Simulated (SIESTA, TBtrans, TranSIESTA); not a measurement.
# V chain with one Se atom in line: electron transport, part 2 of 4

A study of how the conductance of V chain with one Se atom in line changes with the level of theory. The current runs along the third cell vector; the first and last atoms are layers of the leads.

SIESTA 5.4.2, TranSIESTA 5.4.2 and TBtrans 5.4.2; PBE, numerical atomic orbitals (DZP), PseudoDojo norm-conserving files converted to PSML; other levels are named step by step (the session's first sound run).

So far. Step 2 (One principal layer of the lead): SIESTA lists orbital radii in bohr. The longest on the lead's atoms, 7.34 bohr, is 3.88 Å, so two such orbitals overlap up to 7.77 Å; the nearest atoms of layers two apart are 11.00 Å apart. The projectors of the pseudopotentials let the Hamiltonian reach a little farther than the overlap.

**3. Self-consistent junction, 0 V, case PBE, DZP**

This step: PBE, numerical atomic orbitals (DZP), PseudoDojo norm-conserving files converted to PSML; open system by non-equilibrium Green functions (TranSIESTA 5.4.2).

The scattering region is made self-consistent with the leads attached; the density comes from a contour in the complex plane, and the charge is free to flow in or out.

File DEV.fdf:

```
SystemLabel DEV
NumberOfAtoms 13
NumberOfSpecies 2
%block ChemicalSpeciesLabel
  1 23 V
  2 34 Se
%endblock ChemicalSpeciesLabel
LatticeConstant 1.0 Ang
%block LatticeVectors
  9.000000 0.000000 0.000000
  0.000000 9.000000 0.000000
  0.000000 0.000000 28.534400
%endblock LatticeVectors
AtomicCoordinatesFormat Ang
%block AtomicCoordinatesAndAtomicSpecies
  4.500000 4.500000 1.100000 1
  4.500000 4.500000 3.300000 1
  4.500000 4.500000 5.500000 1
  4.500000 4.500000 7.700000 1
  4.500000 4.500000 9.900000 1
  4.500000 4.500000 12.100000 1
  4.500000 4.500000 14.267200 2
  4.500000 4.500000 16.434400 1
  4.500000 4.500000 18.634400 1
  4.500000 4.500000 20.834400 1
  4.500000 4.500000 23.034400 1
  4.500000 4.500000 25.234400 1
  4.500000 4.500000 27.434400 1
%endblock AtomicCoordinatesAndAtomicSpecies
%block DM.InitSpin
  1 2.00
  2 2.00
  3 2.00
  4 2.00
  5 2.00
  6 2.00
  8 2.00
  9 2.00
  10 2.00
  11 2.00
  12 2.00
  13 2.00
%endblock DM.InitSpin
XC.Functional GGA
XC.Authors PBE
PAO.BasisSize DZP
PAO.EnergyShift 0.01 Ry
PAO.SplitNorm 0.15
Mesh.Cutoff 300 Ry
ElectronicTemperature 300 K
Spin polarized
MaxSCFIterations 200
SCF.MustConverge true
SCF.DM.Tolerance 0.002
SCF.H.Tolerance 0.03 eV
TS.SCF.DM.Tolerance 0.0001
TS.SCF.H.Tolerance 2.205e-04 Ry
SCF.Mixer.Method Pulay
SCF.Mixer.Weight 0.05
SCF.Mixer.History 10
WriteMullikenPop 1
%block kgrid.MonkhorstPack
  1 0 0 0.0
  0 1 0 0.0
  0 0 6 0.0
%endblock kgrid.MonkhorstPack
%block TS.Elecs
  Left
  Right
%endblock TS.Elecs
%block TS.Elec.Left
  HS ELEC.TSHS
  DM-init bulk
  chemical-potential Left
  semi-inf-direction -A3
  electrode-position 1
  bulk true
  Eta 0.0001 eV
  Out-of-core true
  tbt.Out-of-core false
%endblock TS.Elec.Left
%block TS.Elec.Right
  HS ELEC.TSHS
  DM-init bulk
  chemical-potential Right
  semi-inf-direction +A3
  electrode-position end -1
  bulk true
  Eta 0.0001 eV
  Out-of-core true
  tbt.Out-of-core false
%endblock TS.Elec.Right
%block TS.ChemPots
  Left
  Right
%endblock TS.ChemPots
%block TS.ChemPot.Left
  mu V/2
  contour.eq
    begin
      C-Left
      T-Left
    end
%endblock TS.ChemPot.Left
%block TS.Contour.C-Left
  part circle
  from -90.0 eV + V/2 to -10 kT + V/2
  points 40
  method g-legendre
%endblock TS.Contour.C-Left
%block TS.Contour.T-Left
  part tail
  from prev to inf
  points 10
  method g-fermi
%endblock TS.Contour.T-Left
%block TS.ChemPot.Right
  mu -V/2
  contour.eq
    begin
      C-Right
      T-Right
    end
%endblock TS.ChemPot.Right
%block TS.Contour.C-Right
  part circle
  from -90.0 eV - V/2 to -10 kT - V/2
  points 40
  method g-legendre
%endblock TS.Contour.C-Right
%block TS.Contour.T-Right
  part tail
  from prev to inf
  points 10
  method g-fermi
%endblock TS.Contour.T-Right
TS.Elecs.Neglect.Principal true
TS.Contours.Eq.Pole 2.5 eV
%block TS.Contours.nEq
  neq
%endblock TS.Contours.nEq
%block TS.Contour.nEq.neq
  part line
  from -|V|/2 - 5 kT to |V|/2 + 5 kT
  delta 0.02 eV
  method mid-rule
%endblock TS.Contour.nEq.neq
SaveElectrostaticPotential true
DM.UseSaveDM true
SolutionMethod transiesta
TS.Voltage 0 eV
TS.SCF.dQ.Converge false
TS.Contours.nEq.Eta 0.005 eV
```

On the command line:

```sh
$ OMP_NUM_THREADS=1 mpirun -n 4 siesta DEV.fdf > dzp.scf0.out
```

The log of the run:

```text
[set-up: chosen lines alone; mixer, timer, moment and ruler lines and repeats of a warning are left out throughout]
                           *  WELCOME TO SIESTA  *
reinit: Reading from file DEV.fdf
reinit: System Label: DEV
Semicore shell(s) with  8 electrons included in the valence for V
Semicore shell(s) with 10 electrons included in the valence for Se
# WARNING: This information might be incomplete!
siesta: System type = chain
initatomlists: Number of atoms, orbitals, and projectors:     13   246   234
redata: Spin configuration                          = collinear
redata: Mesh Cutoff                                 =   300.0000 Ry
redata: Max. number of SCF Iter                     =      200
Total number of electrons:   172.000000
siesta: k-grid: Number of k-points = 4
ts: Voltage                                         =    0.0000 Volts
ts: Electronic temperature                          =  300.000000 K
ts: Solution method                                 =    BTD
ts:           >> Electrodes <<
ts: >> Left
ts:   Semi-infinite direction for electrode         = negative wrt. E3
ts:   Chemical shift                                =    0.000000 eV
ts:   Electronic temperature                        =  300.000000 K
ts:   Bulk H, S in electrode region                 =    T
ts: >> Right
ts:   Semi-infinite direction for electrode         = positive wrt. E3
ts:   Chemical shift                                =    0.000000 eV
ts:   Electronic temperature                        =  300.000000 K
ts:   Bulk H, S in electrode region                 =    T
ts:            >> Residual contour <<
ts:    Number of poles                              =   16
ts:          >> Equilibrium contour <<
 Left principal cell is perfect!
 Right principal cell is perfect!
Attempting to read DM, EDM from TSDE file... Failed...
Attempting to read DM from file... Failed...
transiesta: Initialization run using siesta
InitMesh: MESH = 96 x 96 x 300 = 2764800
InitMesh: Mesh cutoff (required, used) =   300.000   305.497 Ry
[...]
iscf     Eharris(eV)        E_KS(eV)     FreeEng(eV)     dDmax    Ef(eV) dHmax(eV)
   scf:    1   -27237.026715   -27312.969859   -27313.016551  0.687819 -3.499341 25.728654
   scf:    2   -26972.166506   -27236.387714   -27236.429489  0.897826 -3.717919 58.164744
   scf:    3   -27348.886941   -27326.250694   -27326.297063  0.295554 -3.567902 10.886166
   scf:    4   -27333.025711   -27332.050337   -27332.100996  0.181827 -3.570499  5.028146
   scf:    5   -27332.894783   -27332.496312   -27332.552430  0.019684 -3.561470  4.055607
   scf:    6   -27333.873878   -27333.234114   -27333.304440  0.053734 -3.534705  3.006697
   scf:    7   -27334.435679   -27333.930653   -27334.012687  0.096609 -3.487548  2.336222
   scf:    8   -27329.411876   -27332.635786   -27332.709684  0.117270 -3.419206  3.311113
   scf:    9   -27331.542916   -27333.806319   -27333.879076  0.179671 -3.433812  2.990317
   scf:   10   -27335.129269   -27334.662445   -27334.744806  0.067714 -3.250375  0.827750
   scf:   11   -27330.966136   -27333.325549   -27333.396232  0.101615 -3.240726  3.064226
   scf:   12   -27334.376621   -27333.892075   -27333.965280  0.019358 -3.234616  2.713923
[... 50 further cycles ...]
ts-scf:   20   -34189.452235   -34189.382034   -34189.382034  0.007422 -3.187319  0.050598
ts-q:         D        E1        C1        E2        C2         dQ    Qup-Qdn
ts-q:    67.365    50.966     0.809    50.966     0.809 -0.509E-01  0.194E+02
ts-scf:   21   -34189.278193   -34189.330020   -34189.330020  0.007081 -3.187319  0.044783
ts-q:    67.382    50.966     0.807    50.966     0.807 -0.370E-01  0.194E+02
ts-scf:   22   -34189.641101   -34189.485343   -34189.485343  0.005859 -3.187319  0.049256
ts-q:    67.381    50.966     0.807    50.966     0.807 -0.388E-01  0.194E+02
ts-scf:   23   -34189.443682   -34189.464559   -34189.464559  0.000287 -3.187319  0.039154
ts-q:    67.390    50.966     0.798    50.966     0.798 -0.478E-01  0.194E+02
ts-scf:   24   -34189.169608   -34189.317361   -34189.317361  0.003717 -3.187319  0.013346
ts-q:    67.392    50.966     0.798    50.966     0.798 -0.462E-01  0.194E+02
ts-scf:   25   -34189.365134   -34189.341202   -34189.341202  0.000468 -3.187319  0.006581
ts-q:    67.391    50.966     0.799    50.966     0.799 -0.451E-01  0.194E+02
ts-scf:   26   -34189.398045   -34189.369594   -34189.369594  0.000810 -3.187319  0.013889
ts-q:    67.390    50.966     0.798    50.966     0.798 -0.479E-01  0.194E+02
ts-scf:   27   -34189.286451   -34189.328112   -34189.328112  0.000454 -3.187319  0.006441
ts-q:    67.390    50.966     0.799    50.966     0.799 -0.469E-01  0.194E+02
ts-scf:   28   -34189.346524   -34189.337290   -34189.337290  0.000297 -3.187319  0.002237
ts-q:    67.389    50.966     0.799    50.966     0.799 -0.469E-01  0.194E+02
ts-scf:   29   -34189.333498   -34189.335395   -34189.335395  0.000137 -3.187319  0.002300
ts-q:    67.389    50.966     0.799    50.966     0.799 -0.471E-01  0.194E+02
ts-scf:   30   -34189.347177   -34189.341291   -34189.341291  0.000127 -3.187319  0.002413
ts-q:    67.389    50.966     0.799    50.966     0.799 -0.470E-01  0.194E+02
ts-scf:   31   -34189.348929   -34189.345107   -34189.345107  0.000045 -3.187319  0.001144
SCF Convergence by DM+H criterion
max |DM_out - DM_in|         :     0.0000449686
max |H_out - H_in|      (eV) :     0.0011438683
     Q(TS) - Q(dev)          :    -0.0469923391
SCF cycle converged after 31 iterations
[...]
siesta: E_KS(eV) =           -27332.4017
[...]
Max    4.557561    constrained
[...]
Max    4.557561    constrained
[...]
transiesta: Charge distribution, target =    172.00000
Total charge                  [Q]  :     95.67236     76.28065    171.95301
Device                        [D]  :     37.19464     30.19429
Left                          [E1] :    28.70102     22.26520
Left                 / device [C1] :     0.25543      0.54350
Right                         [E2] :    28.70102     22.26520
Right                / device [C2] :     0.25543      0.54350
Other                         [O]  :      0.56482      0.46897
Excess charge                [dQ]  : -4.69923E-02
[...]
siesta: Final energy (eV):
siesta:  Band Struct. =   -5355.326080
siesta:       Kinetic =   12385.343018
siesta:       Hartree =   21895.780598
siesta:         Edftu =       0.000000
siesta:       Eso     =       0.000000
siesta:    Ext. field =       0.000000
siesta:         Exch. =   -4152.598243
siesta:         Corr. =    -248.513627
siesta:     Bulk bias =       0.000000
siesta:   Exch.-corr. =   -4401.111870
siesta:  Ion-electron =  -57294.193767
siesta:       Ion-ion =      81.780367
siesta:       Ekinion =       0.000000
siesta: D3 dispersion =       0.000000
siesta:         Total =  -27332.401654
ts:         E-dN  =       0.000000
ts:     Band Stru =   -2169.416396
ts:       Kinetic =    5579.246869
ts:      Ion-elec =  -57345.041071
ts:         Total =  -34189.345107
siesta:         Fermi =      -3.187319
siesta: Atomic forces (eV/Ang):
siesta:      1    0.000000   -0.000000    0.008531
siesta:      2    0.000000    0.000000    0.026778
siesta:      3    0.000000   -0.000000   -0.901599
siesta:      4   -0.000000    0.000000   -1.852145
siesta:      5    0.000000    0.000000    2.635546
siesta:      6    0.000000   -0.000000   -4.557561
siesta:      7    0.000000    0.000000   -0.000009
siesta:      8   -0.000000   -0.000000    4.557509
siesta:      9   -0.000000    0.000000   -2.635476
siesta:     10    0.000000   -0.000000    1.852127
siesta:     11    0.000000   -0.000000    0.901598
siesta:     12    0.000000    0.000000   -0.026773
siesta:     13   -0.000000   -0.000000   -0.008527
siesta: ----------------------------------------
siesta:    Tot    0.000000   -0.000000    0.000000
[...]
WARNING: BASIS_ENTHALPY and BASIS_HARRIS_ENTHALPY files are deprecated. They will be removed in future releases.
[...]
Mulliken Atomic Populations:
Atom #   charge [q] valence [e]      Sz [e]  Species
     1     0.000000   13.000000    1.632917  V
     2     0.000015   12.999985    1.632926  V
     3     0.017540   12.982460    1.616564  V
     4     0.099872   12.900128    1.457306  V
     5    -0.096500   13.096500    0.248508  V
     6     0.003553   12.996447    3.173861  V
     7    -0.001959   16.001959   -0.132457  Se
     8     0.003540   12.996460    3.173870  V
     9    -0.096497   13.096497    0.248507  V
    10     0.099872   12.900128    1.457306  V
    11     0.017540   12.982460    1.616566  V
    12     0.000015   12.999985    1.632925  V
    13    -0.000000   13.000000    1.632918  V
-------------------------------------------
 Total     0.046992               19.391717
[...]
dhscf: Vacuum level (max, mean) =    0.265192   -0.127882 eV
[...]
Job completed
Job completed
```

It took 68 s on 4 MPI ranks of Arm Neoverse V2, shared host; peak memory 1.2 GiB.

This step gave:

```
orbitals                         : 246
excess charge of the open region : -0.047 e
```

Mulliken moment by atom:

| atom | Mulliken moment (μB) |
| --- | --- |
| V1 | 1.63 |
| V2 | 1.63 |
| V3 | 1.62 |
| V4 | 1.46 |
| V5 | 0.25 |
| V6 | 3.17 |
| Se7 | -0.13 |
| V8 | 3.17 |
| V9 | 0.25 |
| V10 | 1.46 |
| V11 | 1.62 |
| V12 | 1.63 |
| V13 | 1.63 |

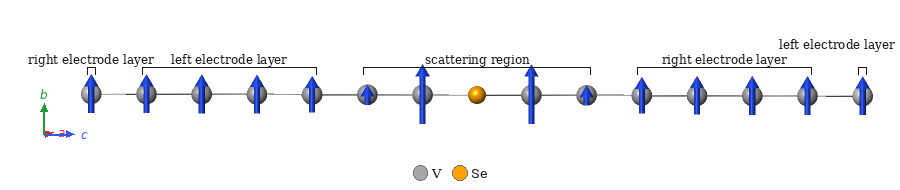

Mulliken moment as arrows, the longest 3.17 μB. Up and down stand for the sign. Arrows give size and sign along the axis of quantisation, drawn up and down the page. Each arrow also spans its atom, so small moments look longer than they are. Some periodic images of atoms are drawn too.

The open region is not held to a fixed charge; it ends 0.047 electron under neutrality, which can shift levels. The largest force on an atom between the electrode layers and over 3 Å from them is 4.6 eV/Å, so this geometry lies far from its minimum at this level.

**4. Transmission at zero bias, case PBE, DZP**

This step: PBE, numerical atomic orbitals (DZP), PseudoDojo norm-conserving files converted to PSML; open system by non-equilibrium Green functions (TBtrans 5.4.2).

With the Hamiltonian fixed, the transmission follows on an energy grid along the real axis; no further self-consistency is needed.

File TBT.fdf:

```
TS.Voltage 0 eV
%block TBT.k
  1 0 0 0.0
  0 1 0 0.0
  0 0 1 0.0
%endblock TBT.k
%block TBT.Contour.line
  from -2.0125 eV to 2.0125 eV
  delta 0.025 eV
  method mid-rule
%endblock TBT.Contour.line
TBT.T.Bulk true
TBT.DOS.Gf true
TBT.T.Eig 3
TBT.Elecs.Eta 0.0001 eV
TBT.DOS.A true
TBT.Current.Orb true
%include DEV.fdf
```

On the command line:

```sh
$ OMP_NUM_THREADS=1 mpirun -n 4 tbtrans TBT.fdf > dzp.tbt0.out
```

The log of the run:

```text
[set-up: chosen lines alone; mixer, timer, moment and ruler lines and repeats of a warning are left out throughout]
                           *  WELCOME TO TBtrans  *
reinit: Reading from file TBT.fdf
reinit: System Label: DEV
tbt: Number of transport k-points = 1
tbt: Electronic temperature (reference)             =  300.0000 K
tbt: No applied bias
tbt:           >> Electrodes <<
tbt: >> Left
tbt:   Chemical shift                               =    0.000000 eV
tbt:   Electronic temperature                       =  300.000000 K
tbt:   Electrode self-energy imaginary Eta          =  0.1000E-03 eV
tbt: >> Right
tbt:   Chemical shift                               =    0.000000 eV
tbt:   Electronic temperature                       =  300.000000 K
tbt:   Electrode self-energy imaginary Eta          =  0.1000E-03 eV
ts:              >> TBtrans contour <<
 Left principal cell is perfect!
 Right principal cell is perfect!
Region (5): [A]-device
  [ 5 -- 9 ]
  [ 1 -- 4 ]
  [ 5 -- 8 ]
  [ 10 -- 13 ]
  [ 6 -- 9 ]
Region (2): [TRI] device region
tbt: [memory] sum of electrode and sparse: 1.208 MB
tbt: Estimated file size of DEV.TBT_UP.nc: 4.510 MB
[...]
Currents (ensure entire Fermi function window):
Left -> Right, V [V] / I [A]:  0.00000     V /  0.00000     A
Left -> Right, V [V] / P [W]:  0.00000     V /  0.00000     W
[...]
tbt: Estimated file size of DEV.TBT_DN.nc: 4.510 MB
[...]
Currents (ensure entire Fermi function window):
Left -> Right, V [V] / I [A]:  0.00000     V /  0.00000     A
Left -> Right, V [V] / P [W]:  0.00000     V /  0.00000     W
```

The job ended after 4.2 s (4 MPI ranks; peak memory 0.2 GiB).

This step gave:

```yaml
transmission_of_spin_up: 0.9771
transmission_of_spin_down: 0.1762
open_channels_spin_up: 5.996
open_channels_spin_down: 3.998
conductance: 0.5774 G₀
thermopower: 2.641 μV/K
```

Each spin. Transmission against energy, zero at the Fermi level:

| energy (eV) | up | down |
| --- | --- | --- |
| -2.0000 | 0.394 | 0.100 |
| -1.7500 | 1.62 | 0.0722 |
| -1.5000 | 2.50 | 0.0559 |
| -1.2500 | 2.68 | 0.0440 |
| -1.0000 | 2.40 | 0.0498 |
| -0.8000 | 1.94 | 0.491 |
| -0.7500 | 1.83 | 0.268 |
| -0.5000 | 1.42 | 0.163 |
| -0.2500 | 1.15 | 0.159 |
| 0.0000 | 0.977 | 0.176 |
| 0.2500 | 0.873 | 0.217 |
| 0.5000 | 0.803 | 0.316 |
| 0.7500 | 0.753 | 0.595 |
| 1.0000 | 0.370 | 1.17 |
| 1.0750 | 0.356 | 1.25 |
| 1.2500 | 0.328 | 0.807 |
| 1.5000 | 0.292 | 0.268 |
| 1.7500 | 0.265 | 0.290 |
| 2.0000 | 0.248 | 0.353 |

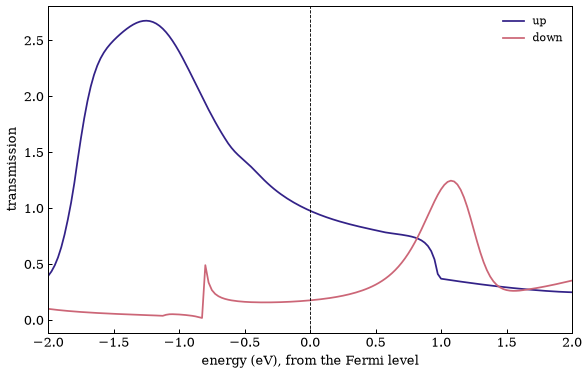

Transmission, plotted against energy.

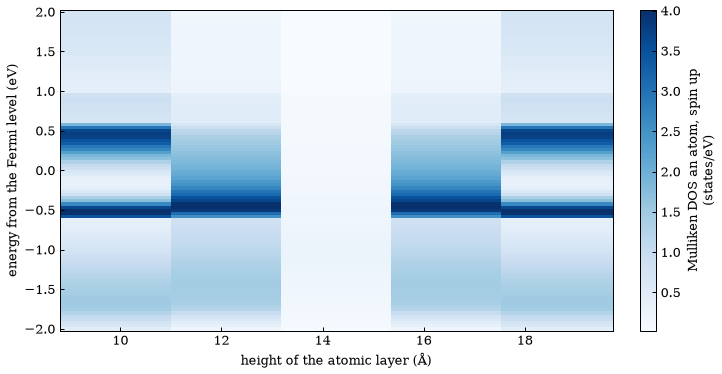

Mulliken DOS an atom, spin up over height of the atomic layer and energy from the Fermi level.

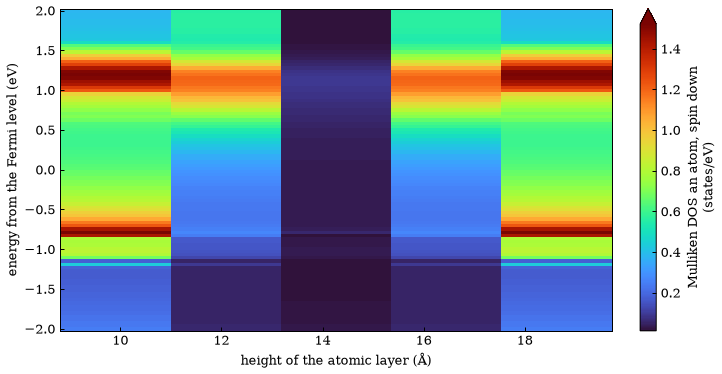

Mulliken DOS an atom, spin down over height of the atomic layer and energy from the Fermi level.

Each spin. Open channels of the lead against energy, zero at the Fermi level:

| energy (eV) | up | down |
| --- | --- | --- |
| -2.000 | 2.99 | 1.000 |
| -1.800 | 3.99 | 1.000 |
| -1.600 | 4.00 | 1.000 |
| -1.400 | 4.00 | 1.000 |
| -1.200 | 4.00 | 1.000 |
| -1.000 | 4.00 | 3.00 |
| -0.800 | 4.00 | 3.98 |
| -0.600 | 5.99 | 4.00 |
| -0.400 | 5.99 | 4.00 |
| -0.200 | 6.00 | 4.00 |
| 0.000 | 6.00 | 4.00 |
| 0.200 | 6.00 | 4.00 |
| 0.400 | 5.99 | 4.00 |
| 0.600 | 4.00 | 4.00 |
| 0.800 | 4.00 | 4.00 |
| 1.000 | 2.00 | 5.99 |
| 1.200 | 2.00 | 5.99 |
| 1.400 | 2.00 | 5.99 |
| 1.600 | 2.00 | 5.98 |
| 1.800 | 2.00 | 4.00 |
| 2.000 | 2.00 | 4.00 |

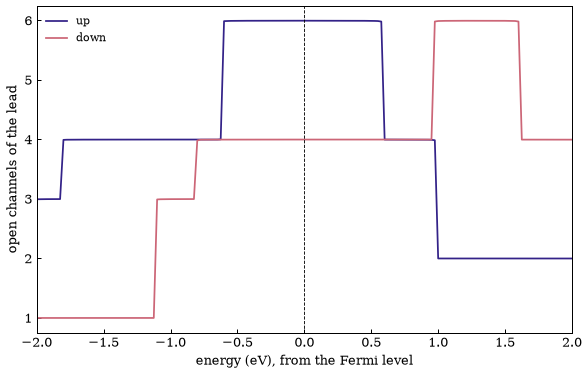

Open channels of the lead against energy.

The density of states has structure finer than the step of the table below, so its rows give means over 0.2 eV, whole bins alone (the curve runs from -2 to 2 eV). Peaks (eV: height): up -1.62: 5.99, -0.50: 15.9, 0.42: 10.3; down -1.20: 1.07, -0.80: 4.29, 1.18: 5.51.

Each spin; device region. The density of states by energy, zero at the Fermi level; means over each step; values in states/eV:

| energy (eV) | up | down |
| --- | --- | --- |
| -1.8 | 4.56 | 0.550 |
| -1.6 | 5.95 | 0.496 |
| -1.4 | 5.67 | 0.462 |
| -1.2 | 4.93 | 0.673 |
| -1.0 | 4.04 | 1.92 |
| -0.8 | 3.18 | 3.07 |
| -0.6 | 8.56 | 2.57 |
| -0.4 | 12.2 | 2.18 |
| -0.2 | 6.24 | 2.01 |
| 0.0 | 5.70 | 1.96 |
| 0.2 | 7.67 | 2.01 |
| 0.4 | 9.90 | 2.19 |
| 0.6 | 4.74 | 2.67 |
| 0.8 | 2.67 | 3.40 |
| 1.0 | 1.78 | 4.71 |
| 1.2 | 1.43 | 5.33 |
| 1.4 | 1.60 | 3.73 |
| 1.6 | 1.77 | 2.22 |
| 1.8 | 1.85 | 1.94 |

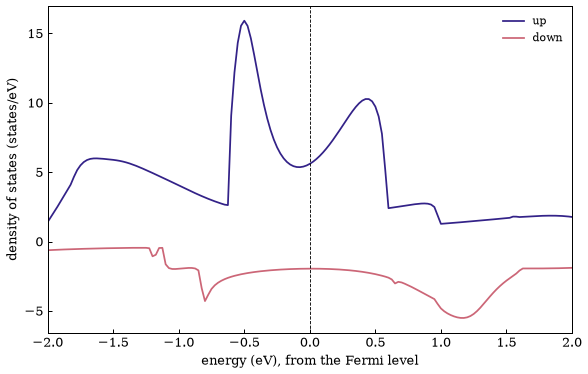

Density of states against energy. Down spins are drawn negative.

The eigenchannel transmission by energy, zero at the Fermi level:

| energy (eV) | channel 1 up | channel 2 up | channel 3 up | channel 1 down | channel 2 down | channel 3 down |
| --- | --- | --- | --- | --- | --- | --- |
| -2.000 | 0.352 | 0.0214 | 0.0214 | 0.100 | 6.1e-13 | 6.1e-13 |
| -1.500 | 0.994 | 0.994 | 0.509 | 0.0559 | 5.9e-11 | 5.9e-11 |
| -1.000 | 0.826 | 0.826 | 0.743 | 0.0303 | 0.00975 | 0.00975 |
| -0.500 | 0.679 | 0.351 | 0.351 | 0.143 | 0.0100 | 0.0100 |
| 0.000 | 0.577 | 0.190 | 0.190 | 0.137 | 0.0196 | 0.0196 |
| 0.500 | 0.467 | 0.163 | 0.163 | 0.162 | 0.0766 | 0.0766 |
| 1.000 | 0.367 | 0.00288 | 1.2e-7 | 0.483 | 0.483 | 0.197 |
| 1.500 | 0.288 | 0.00401 | 2.4e-8 | 0.223 | 0.0258 | 0.00949 |
| 2.000 | 0.245 | 0.00319 | 4.9e-10 | 0.314 | 0.0389 | 1.6e-5 |

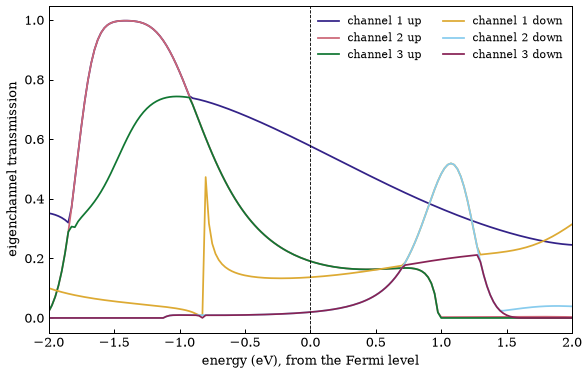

Eigenchannel transmission, plotted against energy.

The conductance is 0.577 G0. The largest eigenchannels at the Fermi level pass 0.58, 0.19, 0.19, 0.14, 0.020 and 0.020. By hand: With G0 = 2e²/h = 77.48 µS, G = 0.577 × 77.48 µS = 44.7 µS, a resistance of 22.4 kΩ. Mott's formula S = −(π²k²T/3e) d ln T/dE has the factor 7.33 µV/K × eV at 300 K; T(−0.05 eV) = 1.176 and T(+0.05 eV) = 1.134 give a slope of -0.358 per eV and S ≈ 2.63 µV/K, against 2.64 from the full integral.

(Part 2 of 4 ends here.)

[Logs are printed without paths, hosts, clocks, repeated set-up lines and the standing remarks that a program may print on its own settings, such as how far it seeks lower states.]

[Hosts, paths, dates, database ids (printed as entryN), source tags and the programs' standing remarks are cut or masked in the printed files.]

[The hand estimate by Mott's formula is printed only where it lies within 25 % of the full integral.]
